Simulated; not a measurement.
## One crystal, many levels of theory: Te2W (2H monolayer)

Aim: the gap of Te2W (2H monolayer) at several levels of theory on one structure, with the time that each takes.

Main program and level: unnamed code; density functionals, hybrids and G0W0, plane waves, PAW.

## Step 1: Set-up

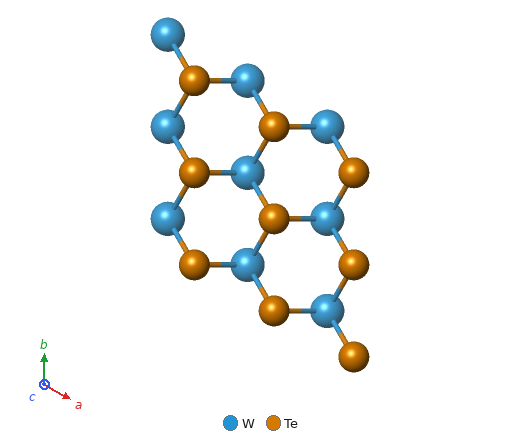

The starting structure, seen from above (tungsten blue, tellurium orange). 3×3×1 cells are drawn.

The cell holds 3 atoms: 1 W and 2 Te. Its edges and angles: a = 3.450 Å, b = 3.450 Å, c = 30.500 Å, α = 90.0°, β = 90.0°, γ = 120.0°. Vacuum lies along c.

Structure file:

```cif
data_structure
_symmetry_space_group_name_H-M 'P 1'
_symmetry_Int_Tables_number 1
_cell_length_a 3.4502
_cell_length_b 3.4502
_cell_length_c 30.5000
_cell_angle_alpha 90.000
_cell_angle_beta 90.000
_cell_angle_gamma 120.000
_cell_volume 314.43
loop_
_atom_site_label
_atom_site_type_symbol
_atom_site_fract_x
_atom_site_fract_y
_atom_site_fract_z
_atom_site_occupancy
W1 W 0.33333 0.66667 0.50000 1
Te2 Te 0.66667 0.33333 0.55978 1
Te3 Te 0.66667 0.33333 0.44022 1
```

The structure was relaxed with PBEsol-D3(BJ). The runs that relaxed it are not among those shown. Spin-orbit coupling is left out unless a step names it. The default PAW set here is soft_2. Its files were made with PBE. The Coulomb interaction is cut off across the vacuum.

## Step 2: PBEsol on the 6×6×1 mesh

Levels along a band path and on the mesh show where this functional puts the band edges.

This step: DFT, PBEsol, plane waves, PAW.

input.yaml reads:

```yaml
crystal:
  lattice:
    - [3.4502284554, 0.0, 0.0]
    - [-1.7251142277, 2.9879854912, 0.0]
    - [0.0, 0.0, 30.5]
  atoms:
    - { symbol: W, position: [0.3333333333, 0.6666666667, 0.5] }
    - { symbol: Te, position: [0.6666666667, 0.3333333333, 0.5597793862] }
    - { symbol: Te, position: [0.6666666667, 0.3333333333, 0.4402206138] }
  periodic: [true, true, false]
kpoints:
  mp_grid: { grid: [6, 6, 1] }
  band_path:
    path:
      - [0, 0, 0]
      - [0.5, 0, 0]
      - [0.3333333333333, 0.3333333333333, 0]
      - [0, 0, 0]
    npoints: 10
hamiltonian:
  xc: pbesol
scf:
  occupations: { method: fermi_dirac, width: 0.02 }
  n_extra_bands: 5
output:
  eigenvalues: true
  write_density: true
  write_potential: true
  elf: true
  volumetric_format: npy
```

Run with:

```sh
$ dft run input.yaml --threads 3 --pin off --max-ram 92160MiB --backend cuda --events-out ev --progress --plain --runs-dir out --devices 1 --max-vram 13GiB
```

Numbers of over 12 decimals in the logs are rounded to 6 here.

Output:

```text
scf.n_extra_bands = 5 over 23 filled bands (N_el = 46.0): the run solves 28 bands
GPUs: using 1 of 1 available (devices: 1).
Engine: dft, x86_64-unknown-linux-gnu
Pseudopotentials: kind: paw
Pseudopotential: W, paw, valence charge 14, recommended cutoff 420 eV (normal), W.paw
Pseudopotential: Te, paw, valence charge 16, recommended cutoff 420 eV (normal), Te.paw
Functional definition: PBEsol
  exchange = pbesol_x
  correlation = pbesol_c
device memory: the entry about to start is reckoned to put 4.3 GiB on a device that reports 47.7 GiB free (of which the cap on the GPU budget leaves the run 13.0 GiB)
GPU FFT provider: cuFFT
GPU libraries: cuBLAS 13.8.2, cuFFT 12.4.0, cuSOLVER 12.3.4
Crystal: 3 atoms, lattice volume = 314.432 Å³
Basis set: ecut = 420 eV, 6089 PW (Γ)
Bands: 28, of which v1, the nominal top of the filled ones, is band 23 counted from 1 (22 counted from 0)
Symmetry: 12 space group operations
Space group: P-6m2 (ITA 187), of the structure as read, at distance tolerance 6.8e-5 Å
k-points: 7 of 36 (time reversal used)
Non-local potential: W, projectors of the file, l = 0: 3, l = 1: 2, l = 2: 2, l = 3: 1
Non-local potential: Te, projectors of the file, l = 0: 2, l = 1: 2, l = 2: 2, l = 3: 2
PAW form: soft (Blöchl's): semilocal exchange-correlation on the pseudo side does not see the compensation charge
PAW frozen core: W, regenerated for the run's functional, and the local potential with it (the file was generated under x = pbe(κ = 0.804, μ = 0.219515), c = pbe(β = 0.066725))
PAW frozen core: Te, regenerated for the run's functional, and the local potential with it (the file was generated under x = pbe(κ = 0.804, μ = 0.219515), c = pbe(β = 0.066725))
PAW one-centre angular grid: W, 590 points (default); XC on 64 Gauss nodes
PAW one-centre angular grid: Te, 590 points (default); XC on 64 Gauss nodes
Initial density: superposition of atomic densities (neutral atoms: chi_scale 0, normalization atom), corrected by the library's trained network
Initial wavefunctions: pseudopotential atomic-orbital guess
GPU buffer pool allocated for 124416 grid points (all kernels)
GPU transforms: local potential and band sums: pruned to the plane-wave sphere, on 24×24×216
Functional: x = pbesol(κ = 0.804, μ = 0.123457), c = pbesol(β = 0.046)
SCF iter   1: F=—  HF=-24059.759829 eV  |F-HF|=—  |Δ(HF+E_count)|=         —  Δρ=2.53e-3  dr2=1.75e-2  ethr=1.77e-3  ⟨swp⟩=16.6  Hψ=1505  notcnv=0
preconditioner: auto → Resta (q_TF=auto, 1.980 Å⁻¹)  ε∞=2.3  [insulator: Δε(μ)=1.347 eV  Ē_g=7.784 eV  σ=0.020 eV  W_gap=1.00  n_scr=18 (ndim 8)  ℏωp=8.9 eV  f_vac=0.745  D(μ)=0.00/eV (n_scr^D=0)  ε∞_Penn≈2.3  vacuum switching on, ρ_ref=4.4e-3 e/Å³]
SCF iter   2: F=—  HF=-24059.761639 eV  |F-HF|=—  |Δ(HF+E_count)|=   1.81e-3  Δρ=1.49e-3  dr2=8.48e-3  ethr=3.80e-5  ⟨swp⟩=4.6  Hψ=543  notcnv=0  defer=7
SCF iter   3: F=—  HF=-24059.763606 eV  |F-HF|=—  |Δ(HF+E_count)|=   1.97e-3  Δρ=1.03e-3  dr2=1.15e-2  ethr=1.84e-5  ⟨swp⟩=3.9  Hψ=410  notcnv=0  defer=7
SCF iter   4: F=—  HF=-24059.763037 eV  |F-HF|=—  |Δ(HF+E_count)|=   5.69e-4  Δρ=1.81e-4  dr2=1.12e-4  ethr=1.84e-5  ⟨swp⟩=2.9  Hψ=300  notcnv=0  defer=7
SCF iter   5: F=—  HF=-24059.762861 eV  |F-HF|=—  |Δ(HF+E_count)|=   1.76e-4  Δρ=5.64e-5  dr2=4.41e-5  ethr=2.42e-7  ⟨swp⟩=3.9  Hψ=456  notcnv=0  defer=7
SCF iter   6: F=—  HF=-24059.763287 eV  |F-HF|=—  |Δ(HF+E_count)|=   4.27e-4  Δρ=2.51e-5  dr2=6.48e-6  ethr=9.59e-8  ⟨swp⟩=3.7  Hψ=323  notcnv=0  defer=7
SCF iter   7: F=—  HF=-24059.763289 eV  |F-HF|=—  |Δ(HF+E_count)|=   2.12e-6  Δρ=6.71e-6  dr2=1.47e-7  ethr=1.41e-8  ⟨swp⟩=3.6  Hψ=382  notcnv=0  defer=7
SCF iter   8: F=-24059.763290 eV  HF=-24059.763290 eV  |F-HF|=8.28e-9  |Δ(HF+E_count)|=   2.59e-7  Δρ=1.66e-6  dr2=9.40e-9  ethr=2.17e-10  ⟨swp⟩=15.1  Hψ=908  notcnv=0
SCF 1 converged in 8 iterations: F = -24059.763290 eV  dr2 = 9.40e-9
[...]
device memory: the entry about to start is reckoned to put 2.7 GiB on a device that reports 47.0 GiB free (of which the cap on the GPU budget leaves the run 13.0 GiB)
NSCF: frozen V_eff on 31 k-points, pencils in batches of 32, up to order 124
WARN: The output density's exchange-correlation potential varies sharply where the density is thin. Do not read a vacuum level from v_tot or v_xc, or from such a field of the output density. On a cell that repeats whose density bears no net charge and no dipole along the vacuum's axis use v_es (v_loc + v_h of the components); under efield.dipole_correction with no amplitude use v_es + v_field, which holds any externa [...]
SCF converged after 8 iterations
Free energy (F): -24059.763290 eV
Harris-Foulkes:  -24059.763290 eV  (|F-HF|=8.28e-9)
Internal energy: -24059.763290 eV  (E = F + TS)
E sigma→0 (E₀):  -24059.763290 eV
Fermi energy:    -4.066130 eV
--- Per-component energies (eV) ---
  E_band       = -1406.542458
  E_kinetic    = 816.489104
  E_local      = -110222.744632  (includes V_loc(G=0)·N_el)
  E_nonlocal   = -610.703041
  E_hartree    = 54974.582190
  E_xc         = -513.366074
  E_vxc        = -448.863898  (∫ρ·V_xc dr)
  E_paw        = -17607.000071  (= ΣΔE_a)
  E_vpaw       = -889.891944  (= ΣTr[D̂ρ^β])
  E_aug_tail   = -0.000432  (compensation charges beyond the density's cutoff)
  E_ewald      = 49102.008244
  E_core_change = 0.971423  (= ΣΔE_core)
  E_smearing   = -0.000000  (= −TS)
  E_closure    = 0.000000  (closes the sum)
  Σ components = -24059.763290   (vs F -24059.763290, Δ=0.00e0)
--- Band table (eV; the first three rows and the last of 7) ---
  k-point 0: bands = [... 19 lower, -6.4305, -5.4698, -5.4671, -5.4671, -1.2941 (-1.2941°), -1.2941 (-1.2941°), -1.0076, -1.0076, ... 1 higher]
  k-point 1: bands = [... 19 lower, -6.0706, -6.0056, -5.7495, -5.5057, -2.6436, -2.1911, -1.7475, -0.9330, ... 1 higher]
  k-point 2: bands = [... 19 lower, -6.8172, -6.5243, -5.9909, -5.3234, -3.0849, -2.5820, -1.7536, -0.5961, ... 1 higher]
  k-point 6: bands = [... 19 lower, -8.1287, -7.9198, -6.7115, -4.7129, -3.3569, -2.7494, -1.6105, -0.5224, ... 1 higher]
  ° read free of the cell's end (the report's vacuum.weakly_bound_levels)
```

Wall time 6.1 s (1 × NVIDIA H100 80GB HBM3 (shared by 6 runs) with 3 threads of AMD EPYC 7R13 (Zen 3), shared host); peak memory 1 GiB; 7.9 s of CPU time.

This step gave:

| Property | Result |
| --- | --- |
| filled bands | 23 |
| gap | 1.267 eV |
| valence top at | K |
| conduction bottom at | k = (0.200, 0.200, 0.000) |
| least direct gap | 1.356 eV |
| cell height | 30.50 Å |
| thickness between outer atoms | 3.647 Å |
| ionisation potential (top face) | 4.713 eV |
| electron affinity (top face) | 3.446 eV |

Over mesh and path the gap is 1.267 eV, from k = (0.333, 0.333, 0.000) to k = (0.200, 0.200, 0.000). The least direct gap found is 1.356 eV, at k = (0.333, 0.333, 0.000). On the 6×6×1 mesh alone the same run gives 1.317 eV, so that mesh misses an edge of PBEsol: 1.317 − 1.267 = +0.050 eV. The program's warnings for this run: xc potential rough in thin density.

## Step 3: PBEsol+SOC on the 6×6×1 mesh

This run has two-component orbitals with spin-orbit coupling.

This step: DFT, PBEsol with spin-orbit coupling, plane waves, PAW.

input.yaml, the sections that differ from step 2:

```yaml
kpoints:
  mp_grid: { grid: [6, 6, 1] }
  band_path:
    path:
      - [0.0, 0.0, 0.0]
      - [0.5, 0.0, 0.0]
      - [0.3333333333, 0.3333333333, 0.0]
      - [0.2, 0.2, 0.0]
    npoints: 1
scf:
  occupations: { method: fermi_dirac, width: 0.02 }
  n_extra_bands: 10
magnetization:
  noncollinear: true
  spin_orbit: true
output:
  eigenvalues: true
# crystal, hamiltonian: as in step 2
```

Output:

```text
[...]
GPUs: using 1 of 1 available (devices: 1).
[...]
non-collinear run that drives no moment, with spin-orbit: no starting moment large enough to seed its density (crystal.atoms[].spin), no starting occupations that ask for one, no magnetisation constraint and no magnetic field, so the semilocal B_xc is pinned to zero
[...]
GPU FFT provider: cuFFT
GPU libraries: cuBLAS 13.8.2, cuFFT 12.4.0, cuSOLVER 12.3.4
Crystal: 3 atoms, lattice volume = 314.432 Å³
Basis set: ecut = 420 eV, 6089 PW (Γ)
Bands: 56, of which v1, the nominal top of the filled ones, is band 46 counted from 1 (45 counted from 0)
Symmetry: 12 space group operations + 12 with time reversal
[...]
k-points: 7 of 36 (time reversal used)
Projection manifold: j_resolved (fully-relativistic pseudo-atomic orbitals)
[...]
GPU buffer pool allocated for 124416 grid points (all kernels)
[...]
Absolute magnetization: 0.0000 μB (∫|m|)
  site 0: m = (+0.0000, +0.0000, +0.0000) μB, |m| = 0.0000 μB  (R = 1.11 Å)
  site 1: m = (+0.0000, +0.0000, +0.0000) μB, |m| = 0.0000 μB  (R = 1.11 Å)
  site 2: m = (+0.0000, +0.0000, +0.0000) μB, |m| = 0.0000 μB  (R = 1.11 Å)
Free energy (F): -24089.174821 eV
[...]
Internal energy: -24089.174821 eV  (E = F + TS)
E sigma→0 (E₀):  -24089.174821 eV
Fermi energy:    -3.942846 eV
[...]
--- Band table (eV; the first three rows and the last of 7) ---
  k-point 0: bands = [... 42 lower, -5.2137, -5.2137, -5.2026, -5.2026, -1.6712 (-1.6712°), -1.6712 (-1.6712°), -1.2849 (-1.2850°), -1.2849 (-1.2850°), ... 6 higher]
  k-point 1: bands = [... 42 lower, -5.6403, -5.6403, -5.3543, -5.3543, -2.6277, -2.6277, -2.1932, -2.1932, ... 6 higher]
  k-point 2: bands = [... 42 lower, -5.9624, -5.9624, -5.2499, -5.2499, -3.0659, -3.0659, -2.5764, -2.5764, ... 6 higher]
  k-point 6: bands = [... 42 lower, -6.7678, -6.6891, -4.9087, -4.4486, -3.4259, -3.3409, -2.6959, -2.6587, ... 6 higher]
  ° read free of the cell's end (the report's vacuum.weakly_bound_levels)
[key lines of the parts left out:]
SCF converged after 9 iterations
Magnetization: |M| = 0.0000 μB,  M = (+0.0000, +0.0000, +0.0000) μB
```

It took 7 s on 1 × NVIDIA H100 80GB HBM3 (shared by 6 runs) with 3 threads; peak memory 1 GiB.

This step gave:

```yaml
gap: 0.9154 eV
valence_top_at: K
conduction_bottom_at: k = (0.200, 0.200, 0.000)
least_direct_gap: 1.023 eV
cell_height: 30.50 Å
thickness_between_outer_atoms: 3.647 Å
ionisation_potential_top_face: 4.449 eV
electron_affinity_top_face: 3.533 eV
```

Over mesh and listed points the gap is 0.915 eV, from k = (0.333, 0.333, 0.000) to k = (0.200, 0.200, 0.000). The least direct gap found is 1.023 eV, at k = (0.333, 0.333, 0.000). On the 6×6×1 mesh alone the same run gives 1.023 eV, so that mesh misses an edge of PBEsol+SOC: 1.023 − 0.915 = +0.108 eV. PBEsol+SOC against PBEsol: 0.915 − 1.267 = −0.352 eV, with the same mesh, set of files (read in its fully relativistic form for the spin-orbit run) and cutoff, and both edges at the same k points. The spin-orbit run sees mesh and listed points alone, so its gap is an upper bound: the coupling can move an edge off these points, the more so as this crystal has no centre of inversion, and the change over the zone, its sign included where it is small, is not known.

## Step 4: HSE06 on the 6×6×1 mesh

HSE06 mixes in a quarter of exact exchange at short range.

This step: DFT, HSE06, plane waves, PAW.

input.yaml: that of step 3 with these lines changed.

```diff
@@ -20,9 +20,6 @@
 hamiltonian:
-  xc: pbesol
+  xc: hse06
 scf:
-  occupations: { method: fermi_dirac, width: 0.02 }
-  n_extra_bands: 10
-magnetization:
-  noncollinear: true
-  spin_orbit: true
+  occupations: { method: fixed }
+  n_extra_bands: 5
 output:
```

Output:

```text
[...]
GPUs: using 1 of 1 available (devices: 1).
[...]
davidson cushion auto → on  (no smearing: the cushion is to keep the highest requested band from converging to the state above it; pin scf.eigensolver.cushion to override)
[...]
GPU FFT provider: cuFFT
GPU libraries: cuBLAS 13.8.2, cuFFT 12.4.0, cuSOLVER 12.3.4
Crystal: 3 atoms, lattice volume = 314.432 Å³
Basis set: ecut = 420 eV, 6089 PW (Γ)
[...]
k-point 0: bands = [... 19 lower, -6.9796, -5.8408, -5.8408, -5.7946, -0.9338, -0.9338, -0.6110, -0.6110, ... 1 higher]
  k-point 1: bands = [... 19 lower, -6.5655, -6.4513, -6.2017, -5.8515, -2.3556, -1.8528, -1.4302, -0.5143, ... 1 higher]
  k-point 2: bands = [... 19 lower, -7.3741, -7.0668, -6.4087, -5.7239, -2.8172, -2.3061, -1.3863, -0.1242, ... 1 higher]
  k-point 6: bands = [... 19 lower, -8.8174, -8.6153, -7.2966, -4.9401, -3.1139, -2.4625, -1.1997, -0.0144, ... 1 higher]
  the weakly bound empty levels are not read free of the cell's end (exact_exchange)
[key lines of the parts left out:]
Free energy (F): -24354.742260 eV
Fermi energy:    -4.940126 eV
```

The job ended after 21 s (1 × NVIDIA H100 80GB HBM3 (shared by 6 runs) with 3 threads; peak memory 1.6 GiB; 27 s of CPU time).

This step gave:

* gap: 1.701 eV
* valence top at: K
* conduction bottom at: k = (0.200, 0.200, 0.000)
* least direct gap: 1.826 eV
* ionisation potential (top face): 4.940 eV
* electron affinity (top face): 3.239 eV
* exact-exchange fraction: 0.25

Over mesh and listed points the gap is 1.701 eV, from k = (0.333, 0.333, 0.000) to k = (0.200, 0.200, 0.000). The least direct gap found is 1.826 eV, at k = (0.333, 0.333, 0.000). On the 6×6×1 mesh alone the same run gives 1.759 eV, so that mesh misses an edge of HSE06: 1.759 − 1.701 = +0.058 eV. HSE06 against PBEsol: 1.701 − 1.267 = +0.434 eV, with the same mesh, files and cutoff, and both edges at the same k points.

(Continued in part 2 of 2.)

[Paths, hosts, dates, memory and timing lines, banners, echoed tables and standing remarks are left out of the program output.]

[Logs are printed without paths, hosts, clocks, repeated set-up lines and the standing remarks that a program may print on its own settings, such as how far it seeks lower states.]

[Runs of the session that timed out or met a known fault of the program may be left out.]

[Cells called generated may have been cut or substituted from an entry of the Crystallography Open Database or the Materials Project.]

[Hosts, paths, dates, database ids (printed as entryN), source tags and the programs' standing remarks are cut or masked in the printed files.]
